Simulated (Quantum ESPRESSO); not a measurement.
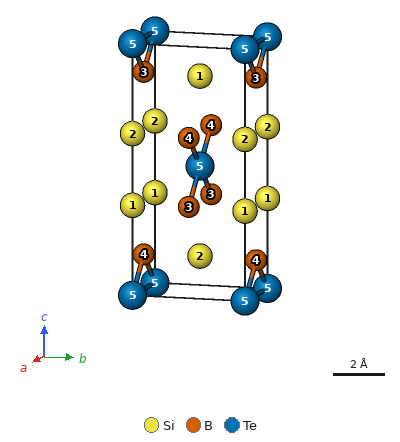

The input geometry (ball-and-stick view of the cell 2 times as large as that of the calculation, set on its symmetry axes, seen slightly off an axis; atoms are numbered from 1 in the order of the input). An atom can appear more than once, as a periodic image.

# Relaxation of cell and atoms, with input and output: Si$_{2}$B$_{2}$Te (part 1 of 2)

- system: Si$_{2}$B$_{2}$Te (Immm, 5 atoms in the cell)
- method: Kohn-Sham DFT of a periodic cell, PBE with D3M(BJ), SPMS 1.0 PBE (Quantum ESPRESSO 7.5)

The structure was made by swapping elements on the sites of another compound; it need not be a known phase. The run did not end well.

### Input file
```
&CONTROL
  calculation = 'vc-relax'
  prefix = 'pwscf'
  outdir = './tmp'
  pseudo_dir = './pseudo'
  tprnfor = .true.
  tstress = .true.
  disk_io = 'low'
  nstep = 40
  forc_conv_thr = 0.0004
  etot_conv_thr = 1d-05
/
&SYSTEM
  ibrav = 0
  A = 5.81574477
  nat = 5
  ntyp = 3
  ecutwfc = 70
  nbnd = 22
  occupations = 'smearing'
  smearing = 'fd'
  degauss = 0.00367493
  vdw_corr = 'grimme-d3'
  dftd3_version = 6
/
&ELECTRONS
  conv_thr = 1d-09
  electron_maxstep = 120
  mixing_beta = 0.5
/
&IONS
  ion_dynamics = 'bfgs'
/
&CELL
  cell_dynamics = 'bfgs'
  press = 0
  press_conv_thr = 0.3
/
ATOMIC_SPECIES
Si    28.0850 14_Si_4_1.9_1.9_pbe_n_v1.0.upf
B     10.8100 05_B_3_1.5_1.7_pbe_n_v1.0.upf
Te   127.6000 52_Te_16_2.3_2.3_pbe_n_v1.0.upf
CELL_PARAMETERS alat
  -0.2661214498    0.4030027869    0.8756529716
   0.2661214498   -0.4030027869    0.8756529716
   0.2661214498    0.4030027869   -0.8756529716
ATOMIC_POSITIONS alat
Si     0.0000000000    0.0000000000    0.6262319967
Si     0.0000000000    0.0000000000    1.1250739465
B      0.0000000000    0.4030027869    0.6351986481
B      0.2661214498    0.0000000000    0.2404543235
Te     0.0000000000    0.0000000000    0.0000000000
K_POINTS automatic
4 4 4 0 0 0
```

Machine: 1 thread of Intel Xeon (Sapphire Rapids), 16 GiB of memory available, shared host.

Run as:
```bash
OMP_NUM_THREADS=1 pw.x -in pw.in > pw.out
```

### The program's output
```
This program is part of the open-source Quantum ESPRESSO suite
     for quantum simulation of materials; please cite
         "P. Giannozzi et al., J. Phys.:Condens. Matter 21 395502 (2009);
         "P. Giannozzi et al., J. Phys.:Condens. Matter 29 465901 (2017);
         "P. Giannozzi et al., J. Chem. Phys. 152 154105 (2020);
          URL
     in publications or presentations arising from this work. More details at

     Message from routine setup:
     using ibrav=0 with symmetry is DISCOURAGED, use correct ibrav instead

     G-vector sticks info
     --------------------
     sticks:   dense  smooth     PW     G-vecs:    dense   smooth      PW
     Sum        2287    2287    761                39515    39515    7665

     Using Slab Decomposition

     bravais-lattice index     =            0
     lattice parameter (alat)  =      10.9902  a.u.
     unit-cell volume          =     498.6463 (a.u.)^3
     number of atoms/cell      =            5
     number of atomic types    =            3
     number of electrons       =        30.00
     number of Kohn-Sham states=           22
     kinetic-energy cutoff     =      70.0000  Ry
     charge density cutoff     =     280.0000  Ry
     scf convergence threshold =      1.0E-09
     mixing beta               =       0.5000
     number of iterations used =            8  plain     mixing
     energy convergence thresh.=      1.0E-05
     force convergence thresh. =      4.0E-04
     press convergence thresh. =      3.0E-01
     Exchange-correlation= PBE
                           (   1   4   3   4   0   0   0)
     nstep                     =           40

     celldm(1)=  10.990165  celldm(2)=   0.000000  celldm(3)=   0.000000
     celldm(4)=   0.000000  celldm(5)=   0.000000  celldm(6)=   0.000000

     crystal axes: (cart. coord. in units of alat)
               a(1) = (  -0.266121   0.403003   0.875653 )
               a(2) = (   0.266121  -0.403003   0.875653 )
               a(3) = (   0.266121   0.403003  -0.875653 )

     reciprocal axes: (cart. coord. in units 2 pi/alat)
               b(1) = ( -0.000000  1.240686  0.571002 )
               b(2) = (  1.878841  0.000000  0.571002 )
               b(3) = (  1.878841  1.240686  0.000000 )

     PseudoPot. # 1 for Si read from file:
     14_Si_4_1.9_1.9_pbe_n_v1.0.upf
     Pseudo is Norm-conserving + core correction, Zval =  4.0
     Generated using ONCVPSP code by D. R. Hamann
     Using radial grid of 1524 points,  6 beta functions with:
                l(1) =   0
                l(2) =   0
                l(3) =   1
                l(4) =   1
                l(5) =   2
                l(6) =   2

     PseudoPot. # 2 for B  read from file:
     05_B_3_1.5_1.7_pbe_n_v1.0.upf
     Pseudo is Norm-conserving + core correction, Zval =  3.0
     Generated using ONCVPSP code by D. R. Hamann
     Using radial grid of 1526 points,  4 beta functions with:
                l(1) =   0
                l(2) =   0
                l(3) =   1
                l(4) =   1

     PseudoPot. # 3 for Te read from file:
     52_Te_16_2.3_2.3_pbe_n_v1.0.upf
     Pseudo is Norm-conserving + core correction, Zval = 16.0
     Generated using ONCVPSP code by D. R. Hamann
     Using radial grid of 1294 points,  6 beta functions with:
                l(1) =   0
                l(2) =   0
                l(3) =   1
                l(4) =   1
                l(5) =   2
                l(6) =   2

     atomic species   valence    mass     pseudopotential
     Si                4.00    28.08500     Si( 1.00)
     B                 3.00    10.81000     B ( 1.00)
     Te               16.00   127.60000     Te( 1.00)

      8 Sym. Ops., with inversion, found

   Cartesian axes

     site n.     atom                  positions (alat units)
         1        Si     tau(   1) = (   0.0000000   0.0000000   0.6262320  )
         2        Si     tau(   2) = (   0.0000000   0.0000000   1.1250739  )
         3        B      tau(   3) = (   0.0000000   0.4030028   0.6351986  )
         4        B      tau(   4) = (   0.2661214   0.0000000   0.2404543  )
         5        Te     tau(   5) = (   0.0000000   0.0000000   0.0000000  )

     --------------------------------------------
     DFT-D3 Dispersion Correction (3-body terms):
     --------------------------------------------
       Reference C6 values for interpolation:

         atom   Coordination number   C6
         B          0.000           214.36
         B          0.971           150.74
         B          1.944           106.23
         B          2.913            62.89
         B          4.586            56.06
         Si         0.000           635.71
         Si         0.951           540.53
         Si         1.944           466.25
         Si         2.941           443.01
         Si         3.868           299.55
         Te         0.000           851.07
         Te         0.981           850.20
         Te         1.964           837.16

       Values used:

         atom   Coordination number  R0_AB[au]  C6      C8
         Si         3.732            3.583    309.75  22155.02
         Si         3.732            3.583    309.75  22155.02
         B          3.547            3.039     62.45   2488.47
         B          3.547            3.039     62.45   2488.47
         Te         8.295            3.676    837.16  84978.05

         Molecular C6 ( Ry / a.u.^6 ) =      6372.52

     number of k points=    18  Fermi-Dirac smearing, width (Ry)=  0.0037
                       cart. coord. in units 2pi/alat
        k(    1) = (   0.0000000   0.0000000   0.0000000), wk =   0.0312500
        k(    2) = (   0.4697104   0.3101716   0.0000000), wk =   0.1250000
        k(    3) = (  -0.9394207  -0.6203431   0.0000000), wk =   0.0625000
        k(    4) = (   0.4697104   0.0000000   0.1427506), wk =   0.1250000
        k(    5) = (   0.9394207   0.3101716   0.1427506), wk =   0.2500000
        k(    6) = (  -0.4697104  -0.6203431   0.1427506), wk =   0.2500000
        k(    7) = (   0.0000000  -0.3101716   0.1427506), wk =   0.1250000
        k(    8) = (  -0.9394207  -0.0000000  -0.2855012), wk =   0.0625000
        k(    9) = (  -0.4697104   0.3101716  -0.2855012), wk =   0.2500000
        k(   10) = (  -1.8788414  -0.6203431  -0.2855012), wk =   0.0625000
        k(   11) = (   0.9394207   0.6203431   0.2855012), wk =   0.0625000
        k(   12) = (   0.0000000   0.0000000   0.2855012), wk =   0.0625000
        k(   13) = (  -1.8788414  -0.3101716  -0.1427506), wk =   0.1250000
        k(   14) = (  -1.4091311   0.0000000  -0.1427506), wk =   0.1250000
        k(   15) = (   0.0000000   0.6203431   0.0000000), wk =   0.0625000
        k(   16) = (  -1.4091311  -0.3101716   0.0000000), wk =   0.1250000
        k(   17) = (  -0.9394207   0.0000000   0.0000000), wk =   0.0625000
        k(   18) = (  -1.8788414  -1.2406862  -0.5710025), wk =   0.0312500

     Dense  grid:    39515 G-vectors     FFT dimensions: (  60,  60,  60)

     Initial potential from superposition of free atoms

     starting charge      29.9981, renormalised to      30.0000
     Starting wfcs are   25 randomized atomic wfcs

     Self-consistent Calculation

     iteration #  1     ecut=    70.00 Ry     beta= 0.50
     Davidson diagonalization with overlap
     ethr =  1.00E-02,  avg # of iterations =  4.9

     total energy              =    -227.11147971 Ry
     estimated scf accuracy    <       0.37314707 Ry

     iteration #  2     ecut=    70.00 Ry     beta= 0.50
     Davidson diagonalization with overlap
     ethr =  1.24E-03,  avg # of iterations =  2.7

     total energy              =    -227.22189831 Ry
     estimated scf accuracy    <       0.11479667 Ry

     iteration #  3     ecut=    70.00 Ry     beta= 0.50
     Davidson diagonalization with overlap
     ethr =  3.83E-04,  avg # of iterations =  2.3

     total energy              =    -227.24256367 Ry
     estimated scf accuracy    <       0.00264388 Ry

     iteration #  4     ecut=    70.00 Ry     beta= 0.50
     Davidson diagonalization with overlap
     ethr =  8.81E-06,  avg # of iterations =  8.3

     total energy              =    -227.24321766 Ry
     estimated scf accuracy    <       0.00053527 Ry

     iteration #  5     ecut=    70.00 Ry     beta= 0.50
     Davidson diagonalization with overlap
     ethr =  1.78E-06,  avg # of iterations =  3.6

     total energy              =    -227.24325082 Ry
     estimated scf accuracy    <       0.00002057 Ry

     iteration #  6     ecut=    70.00 Ry     beta= 0.50
     Davidson diagonalization with overlap
     ethr =  6.86E-08,  avg # of iterations =  3.0

     total energy              =    -227.24325757 Ry
     estimated scf accuracy    <       0.00000270 Ry

     iteration #  7     ecut=    70.00 Ry     beta= 0.50
     Davidson diagonalization with overlap
     ethr =  8.99E-09,  avg # of iterations =  2.3

     total energy              =    -227.24325804 Ry
     estimated scf accuracy    <       0.00000030 Ry

     iteration #  8     ecut=    70.00 Ry     beta= 0.50
     Davidson diagonalization with overlap
     ethr =  9.88E-10,  avg # of iterations =  3.3

     total energy              =    -227.24325812 Ry
     estimated scf accuracy    <       0.00000007 Ry

     iteration #  9     ecut=    70.00 Ry     beta= 0.50
     Davidson diagonalization with overlap
     ethr =  2.22E-10,  avg # of iterations =  2.1

     total energy              =    -227.24325814 Ry
     estimated scf accuracy    <          1.0E-09 Ry

     iteration # 10     ecut=    70.00 Ry     beta= 0.50
     Davidson diagonalization with overlap
     ethr =  3.46E-12,  avg # of iterations =  4.3

     End of self-consistent calculation

          k = 0.0000 0.0000 0.0000 (  4949 PWs)   bands (ev):

   -27.6342 -27.6034 -27.4887 -27.4883 -27.4671  -5.5074   0.9624   1.7328
     4.0537   5.3455   5.9342   6.0904   7.9382  11.3566  11.4488  12.9349
    13.5150  15.1934  15.4087  15.8442  17.5297  17.6038

          k = 0.4697 0.3102 0.0000 (  4932 PWs)   bands (ev):

   -27.6226 -27.5795 -27.5026 -27.4873 -27.4654  -4.4224   1.7760   1.9783
     3.5524   4.1313   5.0228   7.3343   8.7470   9.6122   9.6185  11.9046
    12.9505  13.2615  14.2307  16.1864  16.1982  16.9781

          k =-0.9394-0.6203 0.0000 (  4934 PWs)   bands (ev):

   -27.6417 -27.5255 -27.5169 -27.4849 -27.4637  -1.9303  -0.5757   3.1543
     3.5889   4.2933   5.1442   5.5466   7.9326   8.4082   9.2988  12.9204
    13.0118  13.1152  13.2756  15.3108  15.3131  15.6422

          k = 0.4697 0.0000 0.1428 (  4936 PWs)   bands (ev):

   -27.6226 -27.5795 -27.5025 -27.4875 -27.4654  -4.5410   1.3026   2.8762
     3.7733   4.9019   5.6688   6.9932   6.9937   7.8092  11.3027  11.6122
    12.0835  13.4357  14.9916  15.7593  16.7990  16.8081

          k = 0.9394 0.3102 0.1428 (  4936 PWs)   bands (ev):

   -27.6417 -27.5256 -27.5169 -27.4851 -27.4637  -2.0195  -0.7973   3.0917
     3.7779   4.5601   5.9522   6.3107   7.4225   9.1392   9.8419  10.7004
    11.1300  12.0736  13.1654  13.8779  15.7552  16.7117

          k =-0.4697-0.6203 0.1428 (  4939 PWs)   bands (ev):

   -27.6226 -27.5794 -27.5027 -27.4871 -27.4655  -4.2176   0.9390   1.7725
     3.4900   3.5579   6.5817   7.9212   8.6127   9.6675  11.2577  11.4868
    12.1976  13.5396  14.4146  14.5774  15.7776  16.2845

          k = 0.0000-0.3102 0.1428 (  4928 PWs)   bands (ev):

   -27.6341 -27.6034 -27.4885 -27.4883 -27.4672  -5.3420   0.4250   1.4788
     3.0714   4.7855   7.8122   7.9472   9.2864   9.9702  11.6738  12.6469
    13.0784  15.2321  15.2591  15.8346  16.3112  16.7221

          k =-0.9394-0.0000-0.2855 (  4944 PWs)   bands (ev):

   -27.6417 -27.5256 -27.5168 -27.4853 -27.4636  -2.1006  -0.9883   3.1642
     3.4014   5.7833   6.9487   7.9088   7.9136   8.2308   8.5067   8.7587
    10.9113  11.5673  13.2362  13.6412  14.4565  17.1926

          k =-0.4697 0.3102-0.2855 (  4928 PWs)   bands (ev):

   -27.6226 -27.5795 -27.5026 -27.4873 -27.4654  -4.3546   0.8380   2.3360
     3.4552   4.1655   6.6787   7.7269   8.4067   9.2556   9.8878  10.9048
    12.0505  13.7270  14.1414  15.3124  16.2466  17.3235

          k =-1.8788-0.6203-0.2855 (  4942 PWs)   bands (ev):

   -27.6341 -27.6034 -27.4884 -27.4883 -27.4672  -5.1535  -0.0736   1.2534
     2.2014   6.8551   7.1267   7.9597  10.5267  11.9994  12.0449  12.3576
    13.4334  13.8625  13.9844  14.9309  15.7523  15.9233

          k = 0.9394 0.6203 0.2855 (  4932 PWs)   bands (ev):

   -27.6417 -27.5255 -27.5169 -27.4849 -27.4637  -1.9298  -0.5754   2.8922
     4.1502   4.4036   4.7651   5.7013   6.6421  10.4936  10.5657  10.6165
    11.2921  13.2285  14.4014  14.9721  15.1935  16.8089

          k = 0.0000 0.0000 0.2855 (  4938 PWs)   bands (ev):

   -27.6342 -27.6034 -27.4887 -27.4883 -27.4671  -5.4202  -0.2431   3.1239
     3.7260   4.7909   6.9161   7.6464   7.8099   9.7576  11.8257  12.2213
    12.7495  14.1200  16.0321  16.2819  16.7891  17.3743

          k =-1.8788-0.3102-0.1428 (  4921 PWs)   bands (ev):

   -27.6341 -27.6034 -27.4885 -27.4883 -27.4672  -5.2442  -0.3748   1.2656
     4.0487   6.5917   7.3872   7.8224   7.9068  10.5635  11.5982  12.2274
    13.1299  14.0079  15.2529  16.1964  16.2696  16.6951

          k =-1.4091 0.0000-0.1428 (  4914 PWs)   bands (ev):

   -27.6226 -27.5795 -27.5025 -27.4875 -27.4654  -4.4098   0.2108   2.9661
     4.5162   4.5690   6.0239   8.0578   8.1061   9.4484   9.9016  10.9577
    11.3727  12.5945  12.9865  14.5308  15.1473  16.9959

          k = 0.0000 0.6203 0.0000 (  4932 PWs)   bands (ev):
```

Cost: the Quantum ESPRESSO run behind this (5 atoms in its input) was stopped at its time limit after 23 min of wall time on one thread of Intel Xeon Platinum 8488C (Sapphire Rapids). The machine was shared with other jobs, which can slow a run.
